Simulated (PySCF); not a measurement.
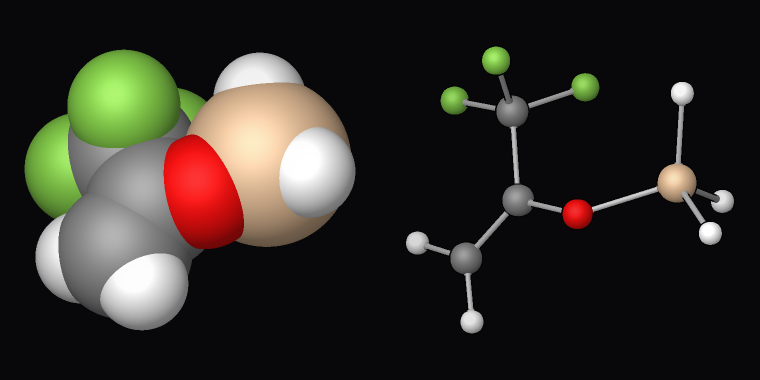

Both panels show the same species. Colours: carbon grey, oxygen red, silicon light orange, fluorine green, hydrogen white.

The geometry was computed by an optimisation with PBE0-D3(BJ)/def2-SVP. No frequency run is at hand to confirm it as a minimum.

Identify the structure.

Formula C₃H₅F₃OSi. As SMILES it reads `C=C(O[SiH3])C(F)(F)F`. It has no ring. Among its groups: alkene, C–F bond, Si–H bond, Si–O bond. This geometry has C1 symmetry. Coordination: 2 C trigonal planar; 1 O bent; 1 Si tetrahedral; 1 C tetrahedral.

The parts below concern this one geometry. Atoms keep their numbers from picture to picture.

### Shape

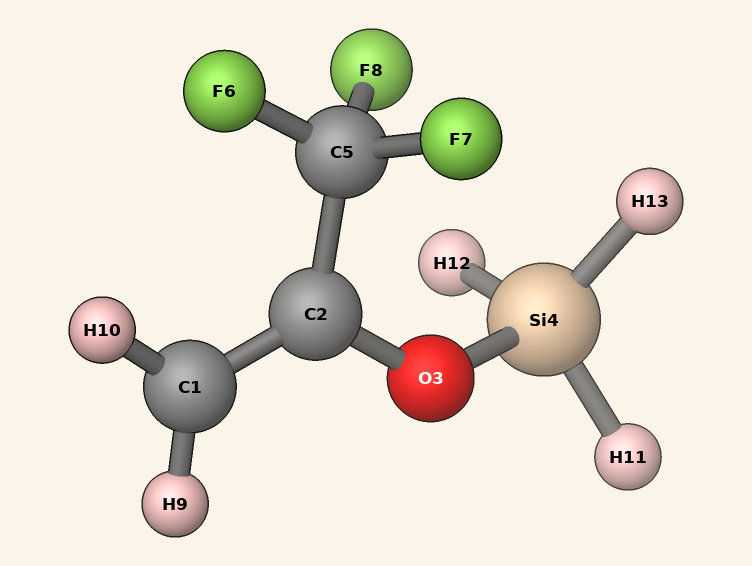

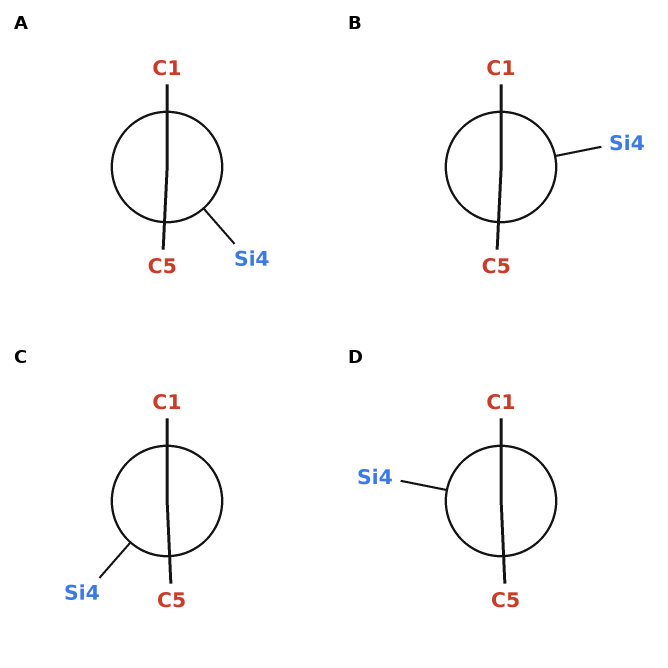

Distant atoms are faded towards the background colour. Bonds that would overlap in a projection are set slightly apart. No frequency run is at hand to confirm it as a minimum.

> Which Newman projection shows the view along C2–O3, with C2 in front?

A. The torsion angle C5–C2–O3–Si4 is −44°, synclinal (gauche).

### NMR shielding

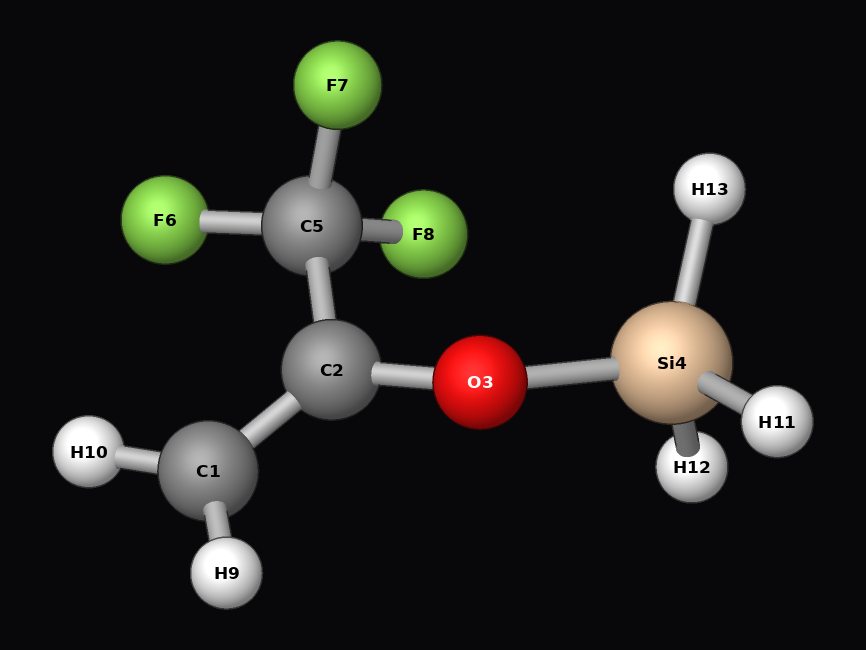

No frequency run is at hand to confirm it as a minimum. Method: GIAO PBE0/pcSseg-1 NMR shielding, non-relativistic, gas phase (PySCF 2.14.0). Principal shieldings σ11 ≤ σ22 ≤ σ33, span Ω = σ33 − σ11, skew κ = 3(σiso − σ22)/Ω.

Give the shielding tensors of the Si atoms.

```csv
atom,σ11,σ22,σ33,σiso,Ω,κ
Si4,335.9,349.0,452.9,379.3,117.0,0.78
```

Shieldings and span in ppm.

### Charges

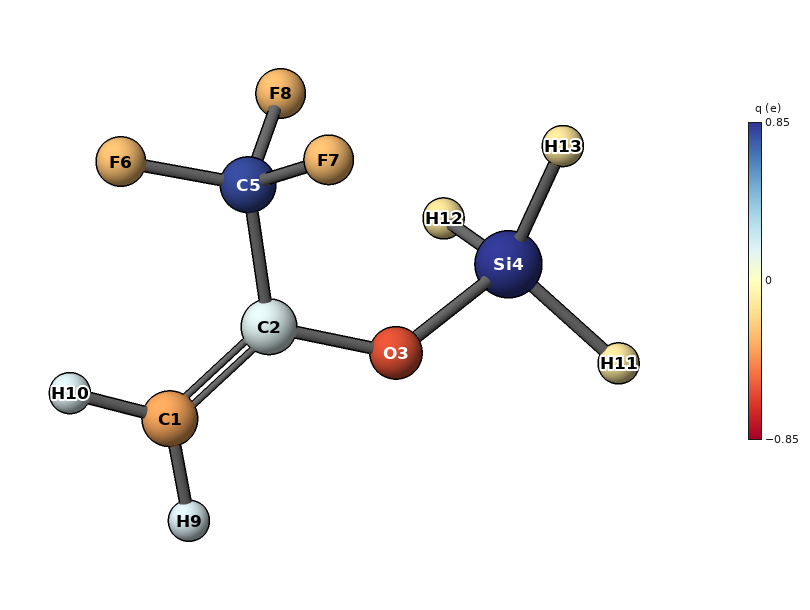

Atoms are coloured by their IAO charges. No frequency run is at hand to confirm it as a minimum. Level of theory: PBE0/pcSseg-1, gas phase (PySCF 2.14.0).

> Which atom carries the highest charge (most positive or least negative)?

Si4 (0.83 e).

> And the lowest?

O3 (−0.57 e).

Give the IAO charges atom by atom.

```json
{"atom": "C1", "value (e)": "−0.35"}
{"atom": "C2", "value (e)": "0.15"}
{"atom": "O3", "value (e)": "−0.57"}
{"atom": "Si4", "value (e)": "0.83"}
{"atom": "C5", "value (e)": "0.78"}
{"atom": "F6", "value (e)": "−0.27"}
{"atom": "F7", "value (e)": "−0.27"}
{"atom": "F8", "value (e)": "−0.28"}
{"atom": "H9", "value (e)": "0.17"}
{"atom": "H10", "value (e)": "0.17"}
{"atom": "H11", "value (e)": "−0.12"}
{"atom": "H12", "value (e)": "−0.13"}
{"atom": "H13", "value (e)": "−0.13"}
```

### Dipole moment

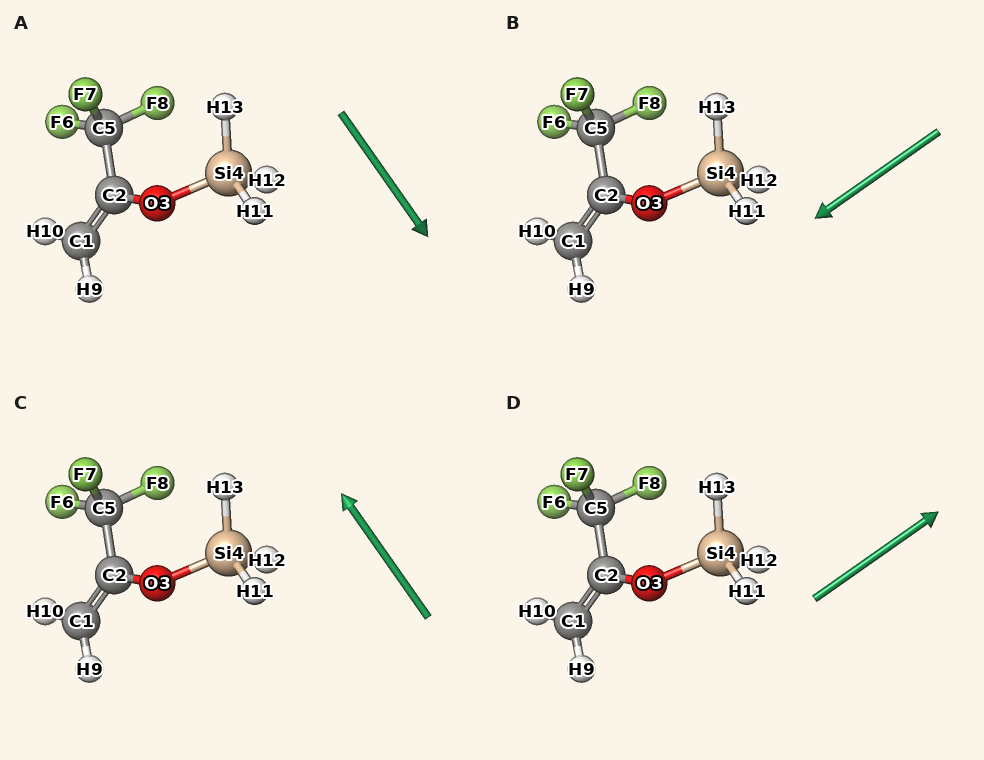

The same molecule four times, each with an arrow. No frequency run is at hand to confirm it as a minimum. Properties computed with PBE0/pcSseg-1, gas phase (PySCF 2.14.0).

> Which arrow points along the dipole moment, from the negative to the positive end?

A. The dipole moment is 1.32 D; it points from the side of F7 to the side of H11 (the outermost atoms at the two ends).

### Excitation

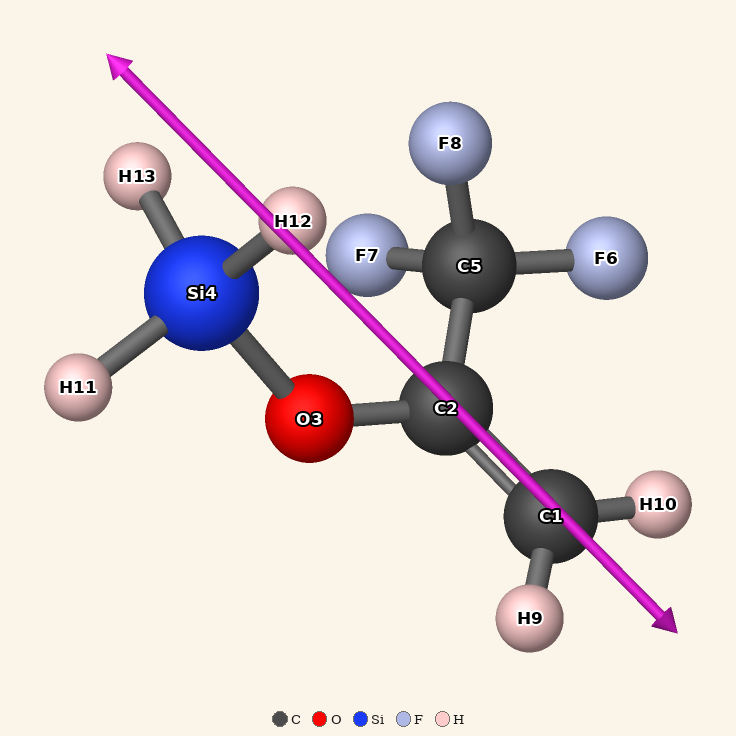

The double arrow shows the direction of the transition dipole to excited singlet state 1 (its length means nothing). No frequency run is at hand to confirm it as a minimum. Method: TDDFT CAM-B3LYP/def2-SVPD, vertical, IEF-PCM acetonitrile (non-equilibrium linear response), core orbitals frozen in the response (PySCF 2.14.0).

> How is the transition polarised?

Nearly parallel to the C1–C2 bond.

> Where does the transition lie, and how strong is it?

6.64 eV (187 nm), oscillator strength 0.46, mainly HOMO → LUMO (weight 0.96); transition dipole 4.28 D.

Wall times with 13 atoms in the input: PBE0/pcSseg-1 NMR shielding, 20 s; TDDFT CAM-B3LYP/def2-SVPD, 39 s; PBE0-D3(BJ)/def2-SVP geometry optimisation, 3.2 min. They ran on one thread of Arm Neoverse V1. The times give a sense of scale, and aren't a controlled comparison. The hosts were shared with other jobs, which can slow a run.
